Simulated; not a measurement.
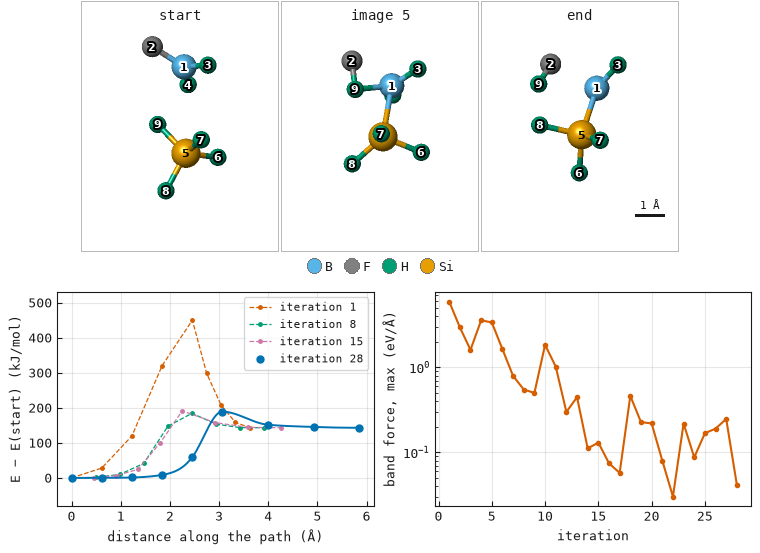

NEB run on BSiH$_{6}$F, made up at the start of BH₂F and SiH$_{4}$. Images are numbered from 0 (start) to 8 (end). The plot follows the band through its iterations. Style: ball-and-stick. Shown from a free direction.

Level of theory: RKS PBE0-D4/def2-SVP. Run with 7 movable images; climbing image; force threshold 0.05 eV/Å; iteration limit 60; starting path through a guess of the saddle point.

Question: How did the profile develop, and is the result final?

Answer: The result is final at these settings. The band converged in 28 iterations. The largest component of the band force went from 5.9 to 0.042 eV/Å. The climbing image converged on the top of the path. Its vibrational analysis gives one imaginary mode (1004i cm⁻¹), as a transition state must have. The first iteration put the highest image at 450.2 kJ/mol. The energy climbs by 189.2 kJ/mol to image 5 and then falls by 46.0 kJ/mol, so the end point sits at +143.2 kJ/mol.

Limits of the set-up: the start holds two separate molecules, 2.5 Å apart at their closest, whose relative position is a soft coordinate.

The run took 5.6 min on 1 thread of Intel(R) Xeon(R) Platinum 8488C (Sapphire Rapids), with other jobs on the host, peak memory 0.18 GiB.
